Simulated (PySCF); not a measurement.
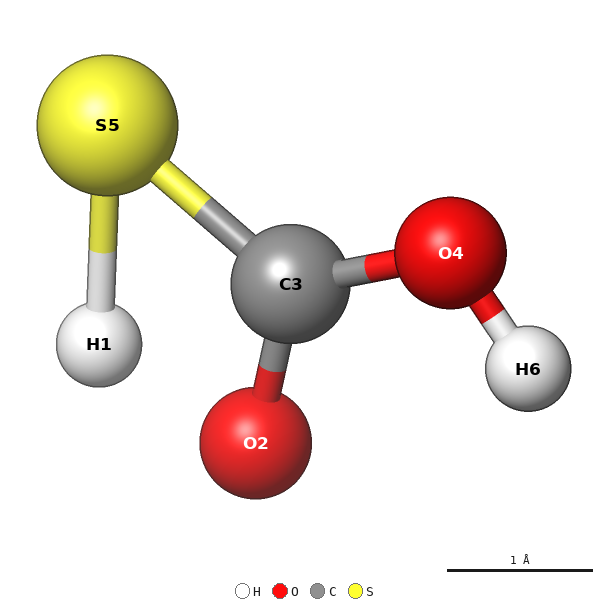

The view is orthographic, and the bar gives the scale. The computed structure is the end point of a PBE0-D4/def2-TZVP saddle-point search.

Write Cartesian coordinates in Å in the frame of the picture: x to the right, y up, z towards the viewer, origin at the mean of the atomic positions.

```xyz
6
CH2O2S
H   -1.32  -0.29  -0.79
O   -0.23  -0.97  -0.51
C    0.01   0.13   0.06
O    1.12   0.35   0.72
S   -1.26   1.23  -0.15
H    1.66  -0.46   0.67
```

Timing: the calculation behind this (6 atoms in its input) took 20 s (wall time) on 4 threads of Intel Xeon at 2.6 GHz. The host was shared, so the time is rough.
